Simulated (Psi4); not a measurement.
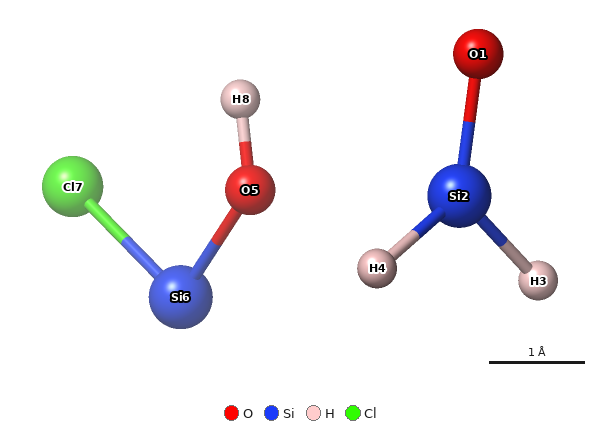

*The structure (ball-and-stick view, seen at a tilt; atoms are numbered from 1 in the order of the input).*

Bond lengths as drawn: Cl–Si 2.06 Å, H–O 0.96 Å, H–Si 1.46 Å and O–Si 1.51 to 1.63 Å.

## Si$_{2}$H$_{3}$ClO$_{2}$: interaction calculation (part 1 of 2)

System: Si$_{2}$H$_{3}$ClO$_{2}$, SMILES O=[SiH2].O[Si]Cl.
Method: wB97X-D/STO-3G, RKS (Psi4 1.11).

The geometry comes from this level: GFN2-xTB.

Input file (job.py)
```python
import psi4

psi4.set_memory('1600 MB')
psi4.set_num_threads(1)
psi4.core.set_output_file('output.dat', False)

geom = psi4.geometry("""
0 1
O     -0.453560     0.972170     2.109420
Si    -0.460600     1.402970     0.660570
H     -1.641310     1.397640    -0.193470
H      0.633360     2.112350     0.011260
--
0 1
O      0.494760    -1.354050    -0.545460
Si     0.627940    -1.960390    -2.050980
Cl     1.189970    -3.903220    -1.662240
H      0.643110    -1.832330     0.279260
symmetry c1
no_reorient
no_com
""")

psi4.set_options({
    'reference': 'rks',
})

energy_value = psi4.energy("wb97x-d/STO-3G", bsse_type=['cp', 'nocp'], molecule=geom)
print(f'wb97x-d/STO-3G energy: {energy_value:.10f} Eh')
for k, v in sorted(psi4.core.scalar_variables().items()):
    print(f'{k:45s} {v:18.10f}')
```

Launch command:
```bash
python job.py
```

What the program printed
```
Psi4 1.11 release

   => Loading Basis Set <=

    Name: STO-3G
    Role: ORBITAL
    Keyword: BASIS

   => WB97X-D: Empirical Dispersion <=

    Chai and Head-Gordon Dispersion Correction

        s6 =       1.000000

         ---------------------------------------------------------
                                   SCF
                              RKS Reference
                        1 Threads,   1525 MiB Core
         ---------------------------------------------------------

  ==> Geometry <==

    Molecular point group: c1
    Full point group: C1

    Geometry (in Bohr), charge = 0, multiplicity = 1:

       Center              X                  Y                   Z               Mass
    ------------   -----------------  -----------------  -----------------  -----------------
         O           -0.857104181463     1.837135047386     3.986226083563    15.994914619570
         SI          -0.870407853386     2.651229062234     1.248296386694    27.976926534650
         H           -3.101626386975     2.641156821985    -0.365605313492     1.007825032230
         H            1.196876938820     3.991762981111     0.021278316173     1.007825032230

  Running in c1 symmetry.

  Rotational constants: A =      0.68118  B =      0.11197  C =      0.09944 [cm^-1]
  Rotational constants: A =  20421.34608  B =   3356.89635  C =   2981.08335 [MHz]
  Nuclear repulsion =   52.826945944589212

  Charge       = 0
  Multiplicity = 1
  Electrons    = 24
  Nalpha       = 12
  Nbeta        = 12

  ==> Algorithm <==

  SCF Algorithm Type is DF.
  DIIS enabled.
  MOM disabled.
  Fractional occupation disabled.
  Guess Type is SAD.
  Energy threshold   = 1.00e-06
  Density threshold  = 1.00e-06
  Integral threshold = 1.00e-12

  ==> Primary Basis <==

  Basis Set: STO-3G
    Blend: STO-3G
    Number of shells: 10
    Number of basis functions: 16
    Number of Cartesian functions: 16
    Spherical Harmonics?: true
    Max angular momentum: 1

  ==> DFT Potential <==

   => LibXC <=

    Version 7.1.2

   => Composite Functional: WB97X-D <=

    wB97X-D Hyb-GGA Exchange-Correlation Functional

    Deriv               =              1
    GGA                 =           TRUE
    Meta                =          FALSE

    Exchange Hybrid     =           TRUE
    MP2 Hybrid          =          FALSE

   => Exchange-Correlation Functionals <=

    1.0000   wB97X-D range-separated functional

   => Exact (HF) Exchange <=

    0.7780            HF,LR [omega = 0.2000]
    0.2220               HF

   => LibXC Density Thresholds  <==

    XC_HYB_GGA_XC_WB97X_D:  1.00E-14

   => Molecular Quadrature <=

    Radial Scheme          =       TREUTLER
    Pruning Scheme         =           NONE
    Nuclear Scheme         =       TREUTLER

    Blocking Scheme        =         OCTREE
    BS radius alpha        =              1
    Pruning alpha          =              1
    Radial Points          =             75
    Spherical Points       =            302
    Total Points           =          85333
    Total Blocks           =            696
    Max Points             =            256
    Max Functions          =             16
    Weights Tolerance      =       1.00E-15

   => Loading Basis Set <=

    Name: (STO-3G AUX)
    Role: JKFIT
    Keyword: DF_BASIS_SCF

  ==> Integral Setup <==

  DFHelper Memory: AOs need 0.002 GiB; user supplied 1.083 GiB.
  SCF_SUBTYPE=INCORE selected. In-core MEM_DF algorithm will be used.
  Using in-core AOs.

  ==> MemDFJK: Density-Fitted J/K Matrices <==

    J tasked:                   Yes
    K tasked:                   Yes
    wK tasked:                  Yes
    Omega:                2.000E-01
    Memory [MiB]:              1108
    Algorithm:                 Core
    Schwarz Cutoff:           1E-12
    Mask sparsity (%):       0.7812
    Fitting Condition:        1E-10

   => Auxiliary Basis Set <=

  Basis Set: (STO-3G AUX)
    Blend: DEF2-UNIVERSAL-JKFIT
    Number of shells: 75
    Number of basis functions: 241
    Number of Cartesian functions: 288
    Spherical Harmonics?: true
    Max angular momentum: 4

  Cached 100.0% of DFT collocation blocks in 0.035 [GiB].

  Minimum eigenvalue in the overlap matrix is 3.1787807704E-01.
  Reciprocal condition number of the overlap matrix is 1.7436846964E-01.
    Using symmetric orthogonalization.

  ==> Pre-Iterations <==

  SCF Guess: Superposition of Atomic Densities via on-the-fly atomic UHF (no occupation information).

   -------------------------
    Irrep   Nso     Nmo
   -------------------------
     A         16      16
   -------------------------
    Total      16      16
   -------------------------

  ==> Iterations <==

                           Total Energy        Delta E     RMS |[F,P]|

   @DF-RKS iter SAD:  -360.23467489275458   -3.60235e+02   0.00000e+00
   @DF-RKS iter   1:  -361.19390299338636   -9.59228e-01   2.91977e-02 DIIS/ADIIS
   @DF-RKS iter   2:  -360.66504576934022    5.28857e-01   7.10266e-02 DIIS/ADIIS
   @DF-RKS iter   3:  -361.39108457076958   -7.26039e-01   1.08555e-02 DIIS/ADIIS
   @DF-RKS iter   4:  -361.40910179703025   -1.80172e-02   3.53959e-04 DIIS/ADIIS
   @DF-RKS iter   5:  -361.40916750514714   -6.57081e-05   1.06808e-04 DIIS/ADIIS
   @DF-RKS iter   6:  -361.40917250842028   -5.00327e-06   6.95086e-05 DIIS
   @DF-RKS iter   7:  -361.40917340372641   -8.95306e-07   3.01216e-06 DIIS
   @DF-RKS iter   8:  -361.40917340691459   -3.18818e-09   1.05081e-06 DIIS
   @DF-RKS iter   9:  -361.40917340709700   -1.82411e-10   5.00144e-07 DIIS
  Energy and wave function converged.

  ==> Post-Iterations <==

   Electrons on quadrature grid:
      Ntotal   =   24.0000047670 ; deviation = 4.767e-06

    Orbital Energies [Eh]
    ---------------------

    Doubly Occupied:

       1A    -65.499639     2A    -18.895255     3A     -5.202806
       4A     -3.493240     5A     -3.490455     6A     -3.490430
       7A     -0.953251     8A     -0.544856     9A     -0.405049
      10A     -0.305653    11A     -0.274564    12A     -0.212902

    Virtual:

      13A      0.165824    14A      0.308908    15A      0.487906
      16A      0.550496

    Final Occupation by Irrep:
              A
    DOCC [    12 ]
    NA   [    12 ]
    NB   [    12 ]

  @DF-RKS Final Energy:  -361.40917340709700

   => Energetics <=

    Nuclear Repulsion Energy =             52.8269459445892124
    One-Electron Energy =                -607.9876718551072372
    Two-Electron Energy =                 215.5481037114208220
    DFT Exchange-Correlation Energy =     -21.7960857090933402
    Empirical Dispersion Energy =          -0.0004654989064086
    VV10 Nonlocal Energy =                  0.0000000000000000
    Total Energy =                       -361.4091734070970006

Computation Completed

Properties will be evaluated at   0.000000,   0.000000,   0.000000 [a0]

Properties computed using the SCF density matrix

 Multipole Moments:

 ------------------------------------------------------------------------------------
     Multipole            Electronic (a.u.)      Nuclear  (a.u.)        Total (a.u.)
 ------------------------------------------------------------------------------------

 L = 1.  Multiply by 2.5417464519 to convert [e a0] to [Debye]
 Dipole X            :         20.9572362          -20.9472928            0.0099433
 Dipole Y            :        -58.2922163           58.4472071            0.1549908
 Dipole Z            :        -49.6930092           49.0216311           -0.6713781
 Magnitude           :                                                    0.6891078

 ------------------------------------------------------------------------------------

	total time  =          2 seconds =       0.03 minutes

    Psi4 run time: 0:00:02.84

    -----------------------------------------------------------------------
                               Psi4 1.11 release

    h
    h
    h

    -----------------------------------------------------------------------

    Memory:     1.5 GiB
    Threads:    1
                ecpint, einsums, f̶o̶r̶t̶e̶, gauxc, gcp, g̶d̶m̶a̶, geometric, g̶p̶u̶_̶d̶f̶c̶c̶,
                i̶n̶t̶e̶g̶r̶a̶t̶o̶r̶x̶x̶, i̶p̶i̶, libefp, m̶d̶i̶, m̶p̶2̶d̶, m̶r̶c̶c̶, ooo,
                o̶p̶e̶n̶f̶e̶r̶m̶i̶o̶n̶p̶s̶i̶4̶, pcmsolver, p̶s̶i̶4̶f̶o̶c̶k̶c̶i̶, p̶s̶i̶x̶a̶s̶,
                p̶y̶e̶i̶n̶s̶u̶m̶s̶, r̶e̶s̶p̶, s̶i̶m̶i̶n̶t̶, s̶n̶s̶m̶p̶2̶,
                v̶2̶r̶d̶m̶_̶c̶a̶s̶s̶c̶f̶

  ==> Geometry <==

    Molecular point group: c1
    Full point group: C1

    Geometry (in Bohr), charge = 0, multiplicity = 1:

       Center              X                  Y                   Z               Mass
    ------------   -----------------  -----------------  -----------------  -----------------
         O            0.934960897832    -2.558783660176    -1.030770012392    15.994914619570
         SI           1.186634623220    -3.704600199086    -3.875790488792    27.976926534650
         CL           2.248717397511    -7.376016807410    -3.141178354781    34.968852682000
         H            1.215301768543    -3.462601871460     0.527724917795     1.007825032230

  Running in c1 symmetry.

  Rotational constants: A =      0.58257  B =      0.01816  C =      0.01762 [cm^-1]
  Rotational constants: A =  17464.90462  B =    544.48752  C =    528.13955 [MHz]
  Nuclear repulsion =  133.309192893708939

  Charge       = 0
  Multiplicity = 1
  Electrons    = 40
  Nalpha       = 20
  Nbeta        = 20

  ==> Primary Basis <==

  Basis Set: STO-3G
    Blend: STO-3G
    Number of shells: 14
    Number of basis functions: 24
    Number of Cartesian functions: 24
    Spherical Harmonics?: true
    Max angular momentum: 1

   => Molecular Quadrature <=

    Radial Scheme          =       TREUTLER
    Pruning Scheme         =           NONE
    Nuclear Scheme         =       TREUTLER

    Blocking Scheme        =         OCTREE
    BS radius alpha        =              1
    Pruning alpha          =              1
    Radial Points          =             75
    Spherical Points       =            302
    Total Points           =          82982
    Total Blocks           =            682
    Max Points             =            256
    Max Functions          =             23
    Weights Tolerance      =       1.00E-15

  ==> Integral Setup <==

  DFHelper Memory: AOs need 0.005 GiB; user supplied 1.076 GiB.
  SCF_SUBTYPE=INCORE selected. In-core MEM_DF algorithm will be used.
  Using in-core AOs.

  ==> MemDFJK: Density-Fitted J/K Matrices <==

    J tasked:                   Yes
    K tasked:                   Yes
    wK tasked:                  Yes
    Omega:                2.000E-01
    Memory [MiB]:              1101
    Algorithm:                 Core
    Schwarz Cutoff:           1E-12
    Mask sparsity (%):       3.8194
    Fitting Condition:        1E-10

   => Auxiliary Basis Set <=

  Basis Set: (STO-3G AUX)
    Blend: DEF2-UNIVERSAL-JKFIT
    Number of shells: 107
    Number of basis functions: 351
    Number of Cartesian functions: 423
    Spherical Harmonics?: true
    Max angular momentum: 4

  Cached 100.0% of DFT collocation blocks in 0.042 [GiB].

  Minimum eigenvalue in the overlap matrix is 3.3362552912E-01.
  Reciprocal condition number of the overlap matrix is 1.7392914982E-01.
    Using symmetric orthogonalization.

  ==> Pre-Iterations <==

  SCF Guess: Superposition of Atomic Densities via on-the-fly atomic UHF (no occupation information).

   -------------------------
    Irrep   Nso     Nmo
   -------------------------
     A         24      24
   -------------------------
    Total      24      24
   -------------------------

  ==> Iterations <==

                           Total Energy        Delta E     RMS |[F,P]|

   @DF-RKS iter SAD:  -814.91920330863911   -8.14919e+02   0.00000e+00
   @DF-RKS iter   1:  -816.04681389251516   -1.12761e+00   1.05345e-02 DIIS/ADIIS
   @DF-RKS iter   2:  -816.07245912927078   -2.56452e-02   1.00690e-02 DIIS/ADIIS
   @DF-RKS iter   3:  -816.10706383563650   -3.46047e-02   1.39091e-03 DIIS/ADIIS
   @DF-RKS iter   4:  -816.10794279817162   -8.78963e-04   2.41137e-04 DIIS/ADIIS
   @DF-RKS iter   5:  -816.10797301948639   -3.02213e-05   4.65245e-05 DIIS
   @DF-RKS iter   6:  -816.10797464326004   -1.62377e-06   5.34469e-06 DIIS
   @DF-RKS iter   7:  -816.10797468209751   -3.88375e-08   7.78314e-07 DIIS
  Energy and wave function converged.

  ==> Post-Iterations <==

   Electrons on quadrature grid:
      Ntotal   =   40.0000232474 ; deviation = 2.325e-05

    Final Occupation by Irrep:
              A
    DOCC [    20 ]
    NA   [    20 ]
    NB   [    20 ]

  @DF-RKS Final Energy:  -816.10797468209751

   => Energetics <=

    Nuclear Repulsion Energy =            133.3091928937089392
    One-Electron Energy =               -1398.5303165005507253
    Two-Electron Energy =                 491.3481058334015188
    DFT Exchange-Correlation Energy =     -42.2345608010358120
    Empirical Dispersion Energy =          -0.0003961076214654
    VV10 Nonlocal Energy =                  0.0000000000000000
    Total Energy =                       -816.1079746820975060

Computation Completed

Properties will be evaluated at   0.000000,   0.000000,   0.000000 [a0]

Properties computed using the SCF density matrix

 Multipole Moments:

 ------------------------------------------------------------------------------------
     Multipole            Electronic (a.u.)      Nuclear  (a.u.)        Total (a.u.)
 ------------------------------------------------------------------------------------

 L = 1.  Multiply by 2.5417464519 to convert [e a0] to [Debye]
 Dipole X            :        -63.7401265           63.5360694           -0.2040571
 Dipole Y            :        201.9205223         -201.1895597            0.7309627
 Dipole Z            :        115.7621141         -115.3795341            0.3825800
 Magnitude           :                                                    0.8498901

 ------------------------------------------------------------------------------------

	total time  =          1 seconds =       0.02 minutes

    Psi4 run time: 0:00:01.68

    -----------------------------------------------------------------------
                               Psi4 1.11 release

    h
    h
    h

    -----------------------------------------------------------------------

    Memory:     1.5 GiB
    Threads:    1
                ecpint, einsums, f̶o̶r̶t̶e̶, gauxc, gcp, g̶d̶m̶a̶, geometric, g̶p̶u̶_̶d̶f̶c̶c̶,
                i̶n̶t̶e̶g̶r̶a̶t̶o̶r̶x̶x̶, i̶p̶i̶, libefp, m̶d̶i̶, m̶p̶2̶d̶, m̶r̶c̶c̶, ooo,
                o̶p̶e̶n̶f̶e̶r̶m̶i̶o̶n̶p̶s̶i̶4̶, pcmsolver, p̶s̶i̶4̶f̶o̶c̶k̶c̶i̶, p̶s̶i̶x̶a̶s̶,
                p̶y̶e̶i̶n̶s̶u̶m̶s̶, r̶e̶s̶p̶, s̶i̶m̶i̶n̶t̶, s̶n̶s̶m̶p̶2̶,
                v̶2̶r̶d̶m̶_̶c̶a̶s̶s̶c̶f̶

  ==> Geometry <==

    Molecular point group: c1
    Full point group: C1

    Geometry (in Bohr), charge = 0, multiplicity = 1:
```

Timing: the Psi4 run behind this (8 atoms in its input) took 20 s (wall time) on one thread of Intel Xeon Platinum 8259CL (Skylake/Cascade Lake). The host was shared, so the time is rough.
